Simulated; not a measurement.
## Electronic structure of BH5OSSi in real space

```yaml
atoms:
  - { symbol: Si, position_ang: [-1.2216, 0.7982, 0.5530] }
  - { symbol: O, position_ang: [0.3123, 0.2747, 0.0488] }
  - { symbol: B, position_ang: [0.6913, -0.9226, -0.5007] }
  - { symbol: S, position_ang: [2.4315, -1.2399, -0.9513] }
  - { symbol: H, position_ang: [-1.1663, 1.0548, 2.0274] }
  - { symbol: H, position_ang: [-1.5299, 2.0745, -0.1665] }
  - { symbol: H, position_ang: [-2.2688, -0.2321, 0.2483] }
  - { symbol: H, position_ang: [-0.0893, -1.8198, -0.7152] }
  - { symbol: H, position_ang: [2.9290, -0.0339, -0.5611] }
```

Computed with UKS revPBE/6-31G*.

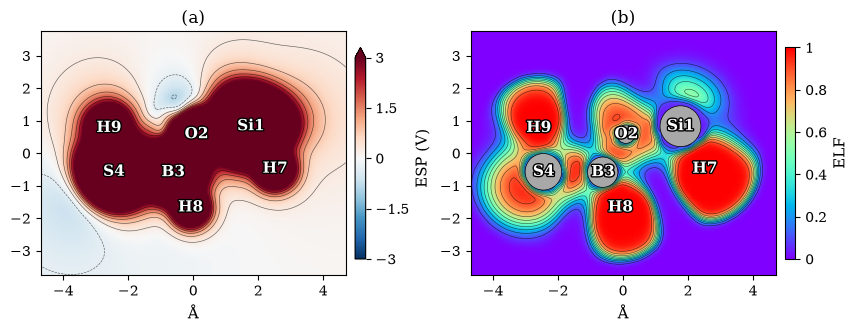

Figure 1. (a) electrostatic potential; (b) ELF on the plane of atoms O2, Si1 and H7. Grey discs cover the atomic cores in the ELF map.

Describe what can be read from this map.

The plane passes through Si, O, B, S and H nuclei. B–O (1.37 Å): the ELF peaks at about 0.90 between the atoms (a polar covalent bond). Si–O (1.70 Å): the ELF peaks at about 0.85 between the atoms, as expected for a polar covalent bond. B–S (1.83 Å): the ELF peaks at about 0.95 between the atoms; a shared electron pair. B–H (1.21 Å): the ELF climbs to about 1 towards the hydrogen, as it does in any bond to H (a covalent bond by its length). S–H (1.36 Å): the ELF climbs to about 1 towards the hydrogen. The ELF also peaks beside S4 and O2, away from the bonds: lone-pair regions. In this plane, outside the dense part of the molecule, the potential is most negative (−0.8 V) near O2.

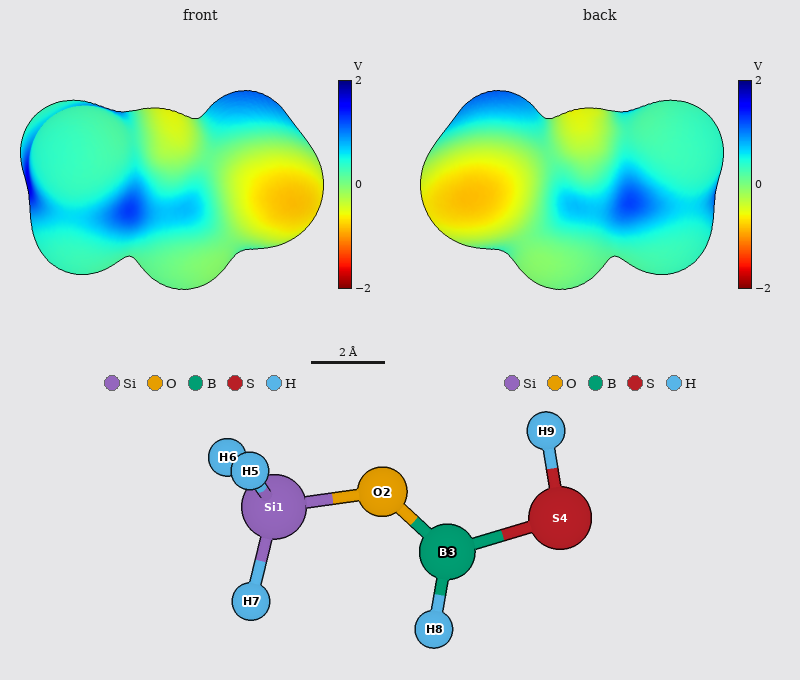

Figure 2. The molecular electrostatic potential painted on the density surface at 0.002 e/bohr³, seen from the front and from behind; red is negative and blue positive. The bare structure is drawn below in the same view.

Where is the surface potential most negative and most positive?

The most negative region (about −0.8 V) lies over S4, the most positive (about +1.5 V) over Si1.

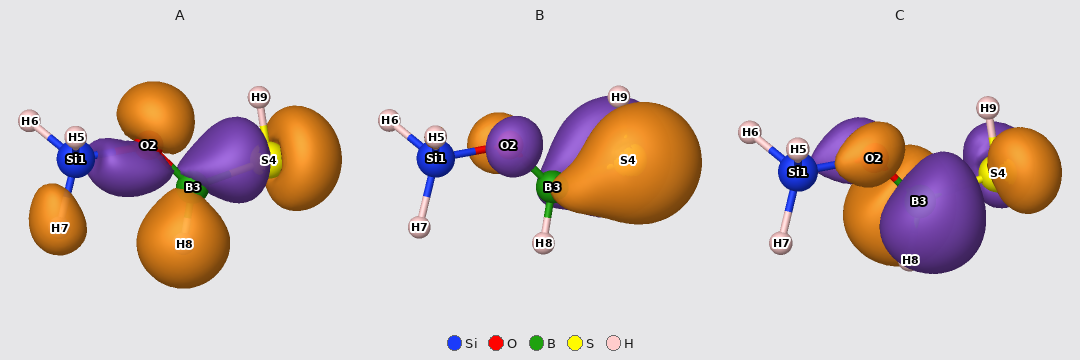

Figure 3. Three frontier orbitals at ±0.1 Å⁻³ᐟ² (orange and purple are the two phases), in no order.

Order the three orbitals by energy and name them.

A is the HOMO−1 (−7.17 eV). By Hirshfeld shares it lies mainly on O2 (about 30 %), S4 (about 30 %), B3 (about 15 %) and H8 (about 15 %). B is the HOMO (−6.35 eV). It lies mainly on S4 (about 75 %), B3 (about 10 %) and O2 (about 10 %); largely a lone pair of S4. C is the LUMO (−0.83 eV). Its weight (Hirshfeld) is mainly on B3 (about 55 %), S4 (about 20 %), O2 (about 15 %) and H8 (about 5 %).

What is the HOMO–LUMO gap?

5.52 eV between the orbital energies.

Time and hardware: the revPBE/6-31G* relaxation behind this (9 atoms in its input) took 58 s on 2 threads of Arm Neoverse V2, with a peak memory of 0.17 GiB. Launch command: `dft run input.yaml --threads 2 --pin off --max-ram 3072MiB --backend cpu --events-out ev --progress --plain --runs-dir out`. The host was shared with other jobs. The program was a development build.
